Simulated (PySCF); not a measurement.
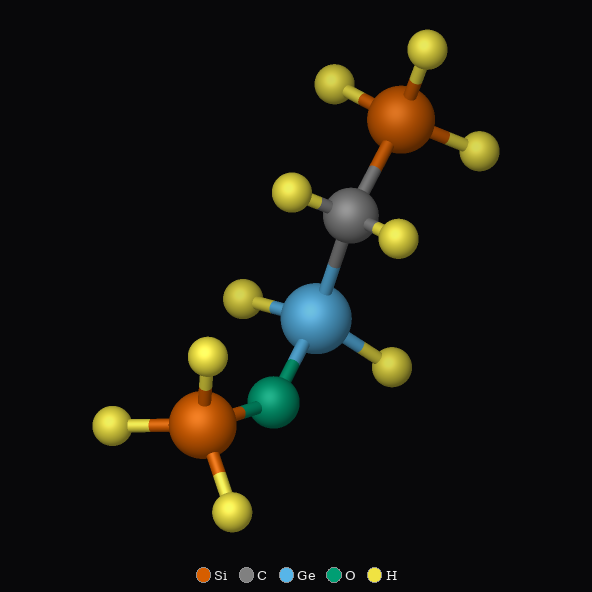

Geometry: an end point of a reaction path computed with GFN2-xTB. Properties computed with PBE0/pcSseg-1, gas phase (PySCF 2.14.0).

Predict the main results.

The species is CH10GeOSi2 (`[SiH3][CH2][GeH2][O][SiH3]`).
- dipole moment: 1.24 D
- HOMO energy (Kohn–Sham orbital): −8.14 eV
- LUMO energy (Kohn–Sham orbital): 0.13 eV
- HOMO–LUMO gap: 8.28 eV

The PBE0/pcSseg-1 NMR shielding run behind this (15 atoms in its input) needed 23 s (wall time) on one thread of Intel Xeon Platinum 8488C, with a peak memory of 0.89 GiB. The host was shared with other jobs.
